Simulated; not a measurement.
## Molecular dynamics, with input and output: CH7NOSi2 (part 1 of 4)

- system: CH7NOSi2, SMILES [SiH3][SiH]1NCO1
- method: RKS PBE0-D4/STO-3G

It belongs to a series of runs on one base structure; here: dynamics from the last frame of an earlier run. Figures and captions count atoms from 1; the log counts them from 0 in places.

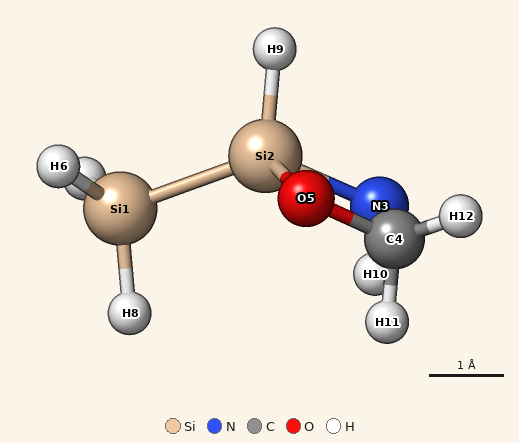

**Figure 1.** The starting structure (ball-and-stick view, seen at a tilt; atoms are numbered from 1 in the order of the input).

### Input
```yaml
crystal:
  periodic: [false, false, false]
  atoms:
    - { symbol: Si, position_ang: [-1.367274, 1.391634, 0.966348] }
    - { symbol: Si, position_ang: [0.210409, 0.580203, -0.42604] }
    - { symbol: "N", position_ang: [0.170148, -0.971817, -1.222506] }
    - { symbol: C, position_ang: [1.394064, -1.45838, -0.439035] }
    - { symbol: O, position_ang: [1.679614, -0.244697, 0.289955] }
    - { symbol: H, position_ang: [-0.571703, 2.376389, 1.633583] }
    - { symbol: H, position_ang: [-2.549017, 2.037933, 0.467494] }
    - { symbol: H, position_ang: [-1.814292, 0.246781, 1.7142] }
    - { symbol: H, position_ang: [0.724358, 1.574268, -1.370609] }
    - { symbol: H, position_ang: [-0.636897, -1.610459, -0.879857] }
    - { symbol: H, position_ang: [0.922917, -2.22992, 0.262706] }
    - { symbol: H, position_ang: [2.286144, -1.84399, -0.973622] }
basis:
  gaussian: { orbitals: STO-3G }
hamiltonian:
  xc: pbe0
  dispersion: d4
md:
  timestep: 0.5
  n_steps: 266
  ensemble: nvt_langevin
  temperature: 1000.0
  initial_velocities: maxwell_boltzmann
  seed: 692954
  friction: 0.001
scf:
  lower_state_search: "off"
```

Machine: 1 thread of Arm Neoverse V1, 24 GiB of memory available, shared host.

Launch command:
```bash
dft run input.yaml --threads 1 --pin off --max-ram 2048MiB --backend cpu --events-out ev --progress --plain --runs-dir out
```

### Log
```
Engine: dft, aarch64-unknown-linux-gnu
Functional definition: PBE0
  parameter a = 0.25
  parameter kappa = 0.804
  parameter beta = 0.06672455060314922
  exchange = (1 - a)*pbe_x(kappa = kappa, mu = beta*pi^2/3) + a*exact_x
  correlation = pbe_c(beta = beta)
these checks for a lower state are left out or cut short: stability, starts, cluster_reference, orbital_swaps, neighbouring_geometries, increment
562 factors; integrals over basis functions are off by at most 1.1e-5 eV
mean field evaluation 1: about -20184.3857 eV, gradient 3.4e1 eV
mean field evaluation 2: about -20181.0839 eV, gradient 4.9e1 eV
mean field evaluation 4: about -20188.2912 eV, gradient 2.2e0 eV
mean field evaluation 8: about -20188.2790 eV, gradient 5.3e-2 eV
mean field evaluation 16: about -20188.2791 eV, gradient 3.2e-6 eV
mean field -20188.27905746 eV, -741.9055712546 hartree, gradient 3.2e-6 eV, S^2 0.000000; 0 other end points of the search recorded, 0 dependent functions left out
the calculation of the forces begins
reference -20188.27907535 eV, -741.9055719121 hartree; 28, 28 occupied and 12, 12 virtual orbitals, 562 factors
md step     0: t =     0.00 fs  T =   916.7 K  F+E_penalty+E_count = -20188.51165346 eV  E_kin = 1.421860 eV  (14 SCF iters)
these checks for a lower state are left out or cut short: stability, starts, cluster_reference, orbital_swaps, neighbouring_geometries, increment
562 factors; integrals over basis functions are off by at most 1.1e-5 eV
mean field -20188.16379863 eV, -741.9013355707 hartree, gradient 2.6e-6 eV, S^2 0.000000; 0 other end points of the search recorded, 0 dependent functions left out
the calculation of the forces begins
reference -20188.16381646 eV, -741.9013362259 hartree; 28, 28 occupied and 12, 12 virtual orbitals, 562 factors
md step     1: t =     0.50 fs  T =   841.9 K  F+E_penalty+E_count = -20188.39651556 eV  E_kin = 1.305927 eV  (20 SCF iters, 3 dispersion substeps)
[... from here on the SCF iterations and repeated set-up lines of each step are left out, up to the last step ...]
md step     2: t =     1.00 fs  T =   753.0 K  F+E_penalty+E_count = -20188.25028714 eV  E_kin = 1.167982 eV  (20 SCF iters, 3 dispersion substeps)
md step     3: t =     1.50 fs  T =   654.0 K  F+E_penalty+E_count = -20188.10174806 eV  E_kin = 1.014503 eV  (20 SCF iters, 3 dispersion substeps)
md step     4: t =     2.00 fs  T =   595.1 K  F+E_penalty+E_count = -20187.98392186 eV  E_kin = 0.923103 eV  (19 SCF iters, 3 dispersion substeps)
md step     5: t =     2.50 fs  T =   551.5 K  F+E_penalty+E_count = -20187.91872660 eV  E_kin = 0.855446 eV  (20 SCF iters, 3 dispersion substeps)
md step     6: t =     3.00 fs  T =   552.2 K  F+E_penalty+E_count = -20187.91283900 eV  E_kin = 0.856509 eV  (20 SCF iters, 3 dispersion substeps)
md step     7: t =     3.50 fs  T =   570.3 K  F+E_penalty+E_count = -20187.95464656 eV  E_kin = 0.884680 eV  (20 SCF iters, 3 dispersion substeps)
md step     8: t =     4.00 fs  T =   602.6 K  F+E_penalty+E_count = -20188.01873297 eV  E_kin = 0.934687 eV  (20 SCF iters, 3 dispersion substeps)
md step     9: t =     4.50 fs  T =   631.9 K  F+E_penalty+E_count = -20188.07362139 eV  E_kin = 0.980193 eV  (19 SCF iters, 3 dispersion substeps)
md step    10: t =     5.00 fs  T =   633.5 K  F+E_penalty+E_count = -20188.09657349 eV  E_kin = 0.982649 eV  (19 SCF iters, 3 dispersion substeps)
md step    11: t =     5.50 fs  T =   614.4 K  F+E_penalty+E_count = -20188.09093188 eV  E_kin = 0.952958 eV  (19 SCF iters, 3 dispersion substeps)
md step    12: t =     6.00 fs  T =   607.6 K  F+E_penalty+E_count = -20188.07878807 eV  E_kin = 0.942477 eV  (19 SCF iters, 3 dispersion substeps)
md step    13: t =     6.50 fs  T =   610.4 K  F+E_penalty+E_count = -20188.08482633 eV  E_kin = 0.946875 eV  (19 SCF iters, 3 dispersion substeps)
md step    14: t =     7.00 fs  T =   642.6 K  F+E_penalty+E_count = -20188.12207925 eV  E_kin = 0.996800 eV  (19 SCF iters, 3 dispersion substeps)
md step    15: t =     7.50 fs  T =   680.3 K  F+E_penalty+E_count = -20188.18008430 eV  E_kin = 1.055226 eV  (19 SCF iters, 3 dispersion substeps)
md step    16: t =     8.00 fs  T =   718.2 K  F+E_penalty+E_count = -20188.23743225 eV  E_kin = 1.114091 eV  (19 SCF iters, 3 dispersion substeps)
md step    17: t =     8.50 fs  T =   746.0 K  F+E_penalty+E_count = -20188.27983336 eV  E_kin = 1.157145 eV  (19 SCF iters, 3 dispersion substeps)
md step    18: t =     9.00 fs  T =   769.5 K  F+E_penalty+E_count = -20188.30558650 eV  E_kin = 1.193564 eV  (19 SCF iters, 3 dispersion substeps)
md step    19: t =     9.50 fs  T =   802.7 K  F+E_penalty+E_count = -20188.32658778 eV  E_kin = 1.245136 eV  (19 SCF iters, 3 dispersion substeps)
md step    20: t =    10.00 fs  T =   829.8 K  F+E_penalty+E_count = -20188.35871640 eV  E_kin = 1.287193 eV  (20 SCF iters, 3 dispersion substeps)
md step    21: t =    10.50 fs  T =   885.8 K  F+E_penalty+E_count = -20188.41411102 eV  E_kin = 1.374050 eV  (20 SCF iters, 3 dispersion substeps)
md step    22: t =    11.00 fs  T =   939.1 K  F+E_penalty+E_count = -20188.49174020 eV  E_kin = 1.456603 eV  (20 SCF iters, 3 dispersion substeps)
md step    23: t =    11.50 fs  T =   982.8 K  F+E_penalty+E_count = -20188.57785411 eV  E_kin = 1.524498 eV  (20 SCF iters, 3 dispersion substeps)
md step    24: t =    12.00 fs  T =  1024.7 K  F+E_penalty+E_count = -20188.65421010 eV  E_kin = 1.589493 eV  (20 SCF iters, 3 dispersion substeps)
md step    25: t =    12.50 fs  T =  1043.2 K  F+E_penalty+E_count = -20188.70029381 eV  E_kin = 1.618052 eV  (19 SCF iters, 3 dispersion substeps)
md step    26: t =    13.00 fs  T =  1063.8 K  F+E_penalty+E_count = -20188.69754810 eV  E_kin = 1.650135 eV  (18 SCF iters, 3 dispersion substeps)
md step    27: t =    13.50 fs  T =  1032.2 K  F+E_penalty+E_count = -20188.63509028 eV  E_kin = 1.601105 eV  (19 SCF iters, 3 dispersion substeps)
md step    28: t =    14.00 fs  T =   965.8 K  F+E_penalty+E_count = -20188.51924817 eV  E_kin = 1.498067 eV  (19 SCF iters, 3 dispersion substeps)
md step    29: t =    14.50 fs  T =   886.8 K  F+E_penalty+E_count = -20188.37616121 eV  E_kin = 1.375549 eV  (19 SCF iters, 3 dispersion substeps)
md step    30: t =    15.00 fs  T =   790.9 K  F+E_penalty+E_count = -20188.24307723 eV  E_kin = 1.226828 eV  (19 SCF iters, 3 dispersion substeps)
md step    31: t =    15.50 fs  T =   749.1 K  F+E_penalty+E_count = -20188.15732507 eV  E_kin = 1.161881 eV  (19 SCF iters, 3 dispersion substeps)
md step    32: t =    16.00 fs  T =   742.5 K  F+E_penalty+E_count = -20188.12862314 eV  E_kin = 1.151658 eV  (19 SCF iters, 3 dispersion substeps)
md step    33: t =    16.50 fs  T =   732.7 K  F+E_penalty+E_count = -20188.14004510 eV  E_kin = 1.136456 eV  (19 SCF iters, 3 dispersion substeps)
md step    34: t =    17.00 fs  T =   745.3 K  F+E_penalty+E_count = -20188.16001279 eV  E_kin = 1.156050 eV  (19 SCF iters, 3 dispersion substeps)
md step    35: t =    17.50 fs  T =   741.8 K  F+E_penalty+E_count = -20188.15945300 eV  E_kin = 1.150679 eV  (19 SCF iters, 3 dispersion substeps)
md step    36: t =    18.00 fs  T =   716.9 K  F+E_penalty+E_count = -20188.12401536 eV  E_kin = 1.111979 eV  (19 SCF iters, 3 dispersion substeps)
md step    37: t =    18.50 fs  T =   671.0 K  F+E_penalty+E_count = -20188.05582342 eV  E_kin = 1.040757 eV  (19 SCF iters, 3 dispersion substeps)
md step    38: t =    19.00 fs  T =   613.9 K  F+E_penalty+E_count = -20187.97144593 eV  E_kin = 0.952263 eV  (19 SCF iters, 3 dispersion substeps)
md step    39: t =    19.50 fs  T =   565.4 K  F+E_penalty+E_count = -20187.88984767 eV  E_kin = 0.876969 eV  (19 SCF iters, 3 dispersion substeps)
md step    40: t =    20.00 fs  T =   531.4 K  F+E_penalty+E_count = -20187.83106998 eV  E_kin = 0.824296 eV  (19 SCF iters, 3 dispersion substeps)
md step    41: t =    20.50 fs  T =   513.1 K  F+E_penalty+E_count = -20187.81248216 eV  E_kin = 0.795882 eV  (19 SCF iters, 3 dispersion substeps)
md step    42: t =    21.00 fs  T =   539.4 K  F+E_penalty+E_count = -20187.84326792 eV  E_kin = 0.836655 eV  (19 SCF iters, 3 dispersion substeps)
md step    43: t =    21.50 fs  T =   582.3 K  F+E_penalty+E_count = -20187.91697712 eV  E_kin = 0.903203 eV  (19 SCF iters, 3 dispersion substeps)
md step    44: t =    22.00 fs  T =   649.7 K  F+E_penalty+E_count = -20188.01587182 eV  E_kin = 1.007738 eV  (19 SCF iters, 3 dispersion substeps)
md step    45: t =    22.50 fs  T =   722.0 K  F+E_penalty+E_count = -20188.11872485 eV  E_kin = 1.119935 eV  (19 SCF iters, 3 dispersion substeps)
md step    46: t =    23.00 fs  T =   762.4 K  F+E_penalty+E_count = -20188.20626454 eV  E_kin = 1.182503 eV  (19 SCF iters, 3 dispersion substeps)
md step    47: t =    23.50 fs  T =   801.4 K  F+E_penalty+E_count = -20188.26927396 eV  E_kin = 1.243031 eV  (19 SCF iters, 3 dispersion substeps)
md step    48: t =    24.00 fs  T =   828.5 K  F+E_penalty+E_count = -20188.30828797 eV  E_kin = 1.285172 eV  (19 SCF iters, 3 dispersion substeps)
md step    49: t =    24.50 fs  T =   847.7 K  F+E_penalty+E_count = -20188.33118282 eV  E_kin = 1.314928 eV  (19 SCF iters, 3 dispersion substeps)
md step    50: t =    25.00 fs  T =   860.6 K  F+E_penalty+E_count = -20188.34768699 eV  E_kin = 1.334871 eV  (19 SCF iters, 3 dispersion substeps)
md step    51: t =    25.50 fs  T =   856.1 K  F+E_penalty+E_count = -20188.36180747 eV  E_kin = 1.327957 eV  (19 SCF iters, 3 dispersion substeps)
md step    52: t =    26.00 fs  T =   855.9 K  F+E_penalty+E_count = -20188.37004852 eV  E_kin = 1.327577 eV  (19 SCF iters, 3 dispersion substeps)
md step    53: t =    26.50 fs  T =   853.5 K  F+E_penalty+E_count = -20188.37049854 eV  E_kin = 1.323874 eV  (19 SCF iters, 3 dispersion substeps)
md step    54: t =    27.00 fs  T =   836.3 K  F+E_penalty+E_count = -20188.36512542 eV  E_kin = 1.297273 eV  (19 SCF iters, 3 dispersion substeps)
md step    55: t =    27.50 fs  T =   830.5 K  F+E_penalty+E_count = -20188.35713902 eV  E_kin = 1.288161 eV  (19 SCF iters, 3 dispersion substeps)
md step    56: t =    28.00 fs  T =   832.9 K  F+E_penalty+E_count = -20188.35100389 eV  E_kin = 1.291989 eV  (19 SCF iters, 3 dispersion substeps)
md step    57: t =    28.50 fs  T =   843.4 K  F+E_penalty+E_count = -20188.34573078 eV  E_kin = 1.308277 eV  (19 SCF iters, 3 dispersion substeps)
md step    58: t =    29.00 fs  T =   813.6 K  F+E_penalty+E_count = -20188.33662275 eV  E_kin = 1.262001 eV  (19 SCF iters, 3 dispersion substeps)
md step    59: t =    29.50 fs  T =   798.9 K  F+E_penalty+E_count = -20188.32054731 eV  E_kin = 1.239161 eV  (19 SCF iters, 3 dispersion substeps)
md step    60: t =    30.00 fs  T =   788.8 K  F+E_penalty+E_count = -20188.30165165 eV  E_kin = 1.223539 eV  (18 SCF iters, 3 dispersion substeps)
md step    61: t =    30.50 fs  T =   778.5 K  F+E_penalty+E_count = -20188.28342953 eV  E_kin = 1.207619 eV  (19 SCF iters, 3 dispersion substeps)
md step    62: t =    31.00 fs  T =   765.3 K  F+E_penalty+E_count = -20188.26226405 eV  E_kin = 1.187088 eV  (19 SCF iters, 3 dispersion substeps)
md step    63: t =    31.50 fs  T =   729.0 K  F+E_penalty+E_count = -20188.23104302 eV  E_kin = 1.130817 eV  (19 SCF iters, 3 dispersion substeps)
md step    64: t =    32.00 fs  T =   694.0 K  F+E_penalty+E_count = -20188.18195643 eV  E_kin = 1.076433 eV  (19 SCF iters, 3 dispersion substeps)
md step    65: t =    32.50 fs  T =   631.9 K  F+E_penalty+E_count = -20188.10970631 eV  E_kin = 0.980188 eV  (19 SCF iters, 3 dispersion substeps)
md step    66: t =    33.00 fs  T =   570.9 K  F+E_penalty+E_count = -20188.02166583 eV  E_kin = 0.885577 eV  (19 SCF iters, 3 dispersion substeps)
md step    67: t =    33.50 fs  T =   528.1 K  F+E_penalty+E_count = -20187.93896005 eV  E_kin = 0.819174 eV  (19 SCF iters, 3 dispersion substeps)
md step    68: t =    34.00 fs  T =   493.0 K  F+E_penalty+E_count = -20187.88476912 eV  E_kin = 0.764697 eV  (19 SCF iters, 3 dispersion substeps)
md step    69: t =    34.50 fs  T =   482.1 K  F+E_penalty+E_count = -20187.87722331 eV  E_kin = 0.747803 eV  (19 SCF iters, 3 dispersion substeps)
md step    70: t =    35.00 fs  T =   490.8 K  F+E_penalty+E_count = -20187.91384578 eV  E_kin = 0.761226 eV  (19 SCF iters, 3 dispersion substeps)
md step    71: t =    35.50 fs  T =   528.7 K  F+E_penalty+E_count = -20187.97632636 eV  E_kin = 0.820125 eV  (19 SCF iters, 3 dispersion substeps)
md step    72: t =    36.00 fs  T =   569.8 K  F+E_penalty+E_count = -20188.04443815 eV  E_kin = 0.883869 eV  (19 SCF iters, 3 dispersion substeps)
md step    73: t =    36.50 fs  T =   603.3 K  F+E_penalty+E_count = -20188.10192200 eV  E_kin = 0.935724 eV  (19 SCF iters, 3 dispersion substeps)
md step    74: t =    37.00 fs  T =   627.4 K  F+E_penalty+E_count = -20188.14542409 eV  E_kin = 0.973116 eV  (20 SCF iters, 3 dispersion substeps)
md step    75: t =    37.50 fs  T =   639.5 K  F+E_penalty+E_count = -20188.17832790 eV  E_kin = 0.991939 eV  (20 SCF iters, 3 dispersion substeps)
md step    76: t =    38.00 fs  T =   655.1 K  F+E_penalty+E_count = -20188.20246028 eV  E_kin = 1.016201 eV  (20 SCF iters, 3 dispersion substeps)
md step    77: t =    38.50 fs  T =   680.1 K  F+E_penalty+E_count = -20188.22496800 eV  E_kin = 1.054948 eV  (20 SCF iters, 3 dispersion substeps)
md step    78: t =    39.00 fs  T =   696.3 K  F+E_penalty+E_count = -20188.25500296 eV  E_kin = 1.079997 eV  (20 SCF iters, 3 dispersion substeps)
md step    79: t =    39.50 fs  T =   731.6 K  F+E_penalty+E_count = -20188.29959079 eV  E_kin = 1.134808 eV  (20 SCF iters, 3 dispersion substeps)
md step    80: t =    40.00 fs  T =   777.7 K  F+E_penalty+E_count = -20188.36499855 eV  E_kin = 1.206271 eV  (20 SCF iters, 3 dispersion substeps)
md step    81: t =    40.50 fs  T =   827.6 K  F+E_penalty+E_count = -20188.44844583 eV  E_kin = 1.283652 eV  (20 SCF iters, 3 dispersion substeps)
md step    82: t =    41.00 fs  T =   865.9 K  F+E_penalty+E_count = -20188.53246393 eV  E_kin = 1.343155 eV  (19 SCF iters, 3 dispersion substeps)
md step    83: t =    41.50 fs  T =   897.2 K  F+E_penalty+E_count = -20188.59556614 eV  E_kin = 1.391621 eV  (20 SCF iters, 3 dispersion substeps)
md step    84: t =    42.00 fs  T =   930.1 K  F+E_penalty+E_count = -20188.62444736 eV  E_kin = 1.442774 eV  (20 SCF iters, 3 dispersion substeps)
md step    85: t =    42.50 fs  T =   911.6 K  F+E_penalty+E_count = -20188.61718333 eV  E_kin = 1.413996 eV  (20 SCF iters, 3 dispersion substeps)
md step    86: t =    43.00 fs  T =   889.6 K  F+E_penalty+E_count = -20188.58487496 eV  E_kin = 1.379878 eV  (20 SCF iters, 3 dispersion substeps)
md step    87: t =    43.50 fs  T =   879.6 K  F+E_penalty+E_count = -20188.54247230 eV  E_kin = 1.364355 eV  (19 SCF iters, 3 dispersion substeps)
md step    88: t =    44.00 fs  T =   844.6 K  F+E_penalty+E_count = -20188.49575273 eV  E_kin = 1.310022 eV  (20 SCF iters, 3 dispersion substeps)
md step    89: t =    44.50 fs  T =   807.0 K  F+E_penalty+E_count = -20188.44541241 eV  E_kin = 1.251772 eV  (20 SCF iters, 3 dispersion substeps)
md step    90: t =    45.00 fs  T =   764.1 K  F+E_penalty+E_count = -20188.38887613 eV  E_kin = 1.185187 eV  (20 SCF iters, 3 dispersion substeps)
md step    91: t =    45.50 fs  T =   716.1 K  F+E_penalty+E_count = -20188.32181389 eV  E_kin = 1.110688 eV  (20 SCF iters, 3 dispersion substeps)
md step    92: t =    46.00 fs  T =   663.7 K  F+E_penalty+E_count = -20188.24977070 eV  E_kin = 1.029510 eV  (21 SCF iters, 3 dispersion substeps)
md step    93: t =    46.50 fs  T =   610.9 K  F+E_penalty+E_count = -20188.18403631 eV  E_kin = 0.947520 eV  (21 SCF iters, 3 dispersion substeps)
md step    94: t =    47.00 fs  T =   590.9 K  F+E_penalty+E_count = -20188.13205152 eV  E_kin = 0.916534 eV  (21 SCF iters, 3 dispersion substeps)
md step    95: t =    47.50 fs  T =   554.9 K  F+E_penalty+E_count = -20188.09886233 eV  E_kin = 0.860743 eV  (21 SCF iters, 3 dispersion substeps)
md step    96: t =    48.00 fs  T =   557.8 K  F+E_penalty+E_count = -20188.08614633 eV  E_kin = 0.865286 eV  (21 SCF iters, 3 dispersion substeps)
md step    97: t =    48.50 fs  T =   556.7 K  F+E_penalty+E_count = -20188.08850126 eV  E_kin = 0.863576 eV  (21 SCF iters, 3 dispersion substeps)
md step    98: t =    49.00 fs  T =   578.6 K  F+E_penalty+E_count = -20188.09872219 eV  E_kin = 0.897530 eV  (21 SCF iters, 3 dispersion substeps)
md step    99: t =    49.50 fs  T =   588.1 K  F+E_penalty+E_count = -20188.10682356 eV  E_kin = 0.912219 eV  (20 SCF iters, 3 dispersion substeps)
md step   100: t =    50.00 fs  T =   578.9 K  F+E_penalty+E_count = -20188.10424791 eV  E_kin = 0.897867 eV  (20 SCF iters, 3 dispersion substeps)
md step   101: t =    50.50 fs  T =   565.2 K  F+E_penalty+E_count = -20188.08932144 eV  E_kin = 0.876750 eV  (20 SCF iters, 3 dispersion substeps)
md step   102: t =    51.00 fs  T =   549.7 K  F+E_penalty+E_count = -20188.06418821 eV  E_kin = 0.852721 eV  (20 SCF iters, 3 dispersion substeps)
md step   103: t =    51.50 fs  T =   522.1 K  F+E_penalty+E_count = -20188.03510352 eV  E_kin = 0.809791 eV  (20 SCF iters, 3 dispersion substeps)
md step   104: t =    52.00 fs  T =   513.2 K  F+E_penalty+E_count = -20188.01656299 eV  E_kin = 0.796069 eV  (20 SCF iters, 3 dispersion substeps)
md step   105: t =    52.50 fs  T =   525.5 K  F+E_penalty+E_count = -20188.02669932 eV  E_kin = 0.815085 eV  (20 SCF iters, 3 dispersion substeps)
md step   106: t =    53.00 fs  T =   546.6 K  F+E_penalty+E_count = -20188.07571080 eV  E_kin = 0.847872 eV  (20 SCF iters, 3 dispersion substeps)
md step   107: t =    53.50 fs  T =   608.4 K  F+E_penalty+E_count = -20188.15529213 eV  E_kin = 0.943699 eV  (19 SCF iters, 3 dispersion substeps)
md step   108: t =    54.00 fs  T =   659.5 K  F+E_penalty+E_count = -20188.23665780 eV  E_kin = 1.022988 eV  (19 SCF iters, 3 dispersion substeps)
md step   109: t =    54.50 fs  T =   689.1 K  F+E_penalty+E_count = -20188.29395701 eV  E_kin = 1.068895 eV  (19 SCF iters, 3 dispersion substeps)
md step   110: t =    55.00 fs  T =   701.9 K  F+E_penalty+E_count = -20188.31756509 eV  E_kin = 1.088794 eV  (19 SCF iters, 3 dispersion substeps)
md step   111: t =    55.50 fs  T =   703.3 K  F+E_penalty+E_count = -20188.31283807 eV  E_kin = 1.090925 eV  (19 SCF iters, 3 dispersion substeps)
md step   112: t =    56.00 fs  T =   678.1 K  F+E_penalty+E_count = -20188.29669668 eV  E_kin = 1.051837 eV  (19 SCF iters, 3 dispersion substeps)
md step   113: t =    56.50 fs  T =   653.1 K  F+E_penalty+E_count = -20188.28389023 eV  E_kin = 1.012994 eV  (19 SCF iters, 3 dispersion substeps)
md step   114: t =    57.00 fs  T =   647.1 K  F+E_penalty+E_count = -20188.28411816 eV  E_kin = 1.003668 eV  (19 SCF iters, 3 dispersion substeps)
md step   115: t =    57.50 fs  T =   658.9 K  F+E_penalty+E_count = -20188.30006166 eV  E_kin = 1.022032 eV  (19 SCF iters, 3 dispersion substeps)
md step   116: t =    58.00 fs  T =   680.8 K  F+E_penalty+E_count = -20188.32424251 eV  E_kin = 1.056045 eV  (19 SCF iters, 3 dispersion substeps)
md step   117: t =    58.50 fs  T =   698.1 K  F+E_penalty+E_count = -20188.34568324 eV  E_kin = 1.082900 eV  (19 SCF iters, 3 dispersion substeps)
md step   118: t =    59.00 fs  T =   701.0 K  F+E_penalty+E_count = -20188.35469894 eV  E_kin = 1.087375 eV  (19 SCF iters, 3 dispersion substeps)
md step   119: t =    59.50 fs  T =   709.4 K  F+E_penalty+E_count = -20188.34515015 eV  E_kin = 1.100406 eV  (19 SCF iters, 3 dispersion substeps)
md step   120: t =    60.00 fs  T =   698.9 K  F+E_penalty+E_count = -20188.31725114 eV  E_kin = 1.084062 eV  (19 SCF iters, 3 dispersion substeps)
md step   121: t =    60.50 fs  T =   664.4 K  F+E_penalty+E_count = -20188.28123091 eV  E_kin = 1.030612 eV  (19 SCF iters, 3 dispersion substeps)
md step   122: t =    61.00 fs  T =   654.2 K  F+E_penalty+E_count = -20188.25155880 eV  E_kin = 1.014727 eV  (19 SCF iters, 3 dispersion substeps)
md step   123: t =    61.50 fs  T =   653.8 K  F+E_penalty+E_count = -20188.23681389 eV  E_kin = 1.014196 eV  (19 SCF iters, 3 dispersion substeps)
md step   124: t =    62.00 fs  T =   653.4 K  F+E_penalty+E_count = -20188.23547539 eV  E_kin = 1.013578 eV  (19 SCF iters, 3 dispersion substeps)
```

The PBE0-D4/STO-3G dynamics run behind this (12 atoms in its input) took 8.9 min on one thread of Arm Neoverse V1. The machine was shared with other jobs. The program was a development build.
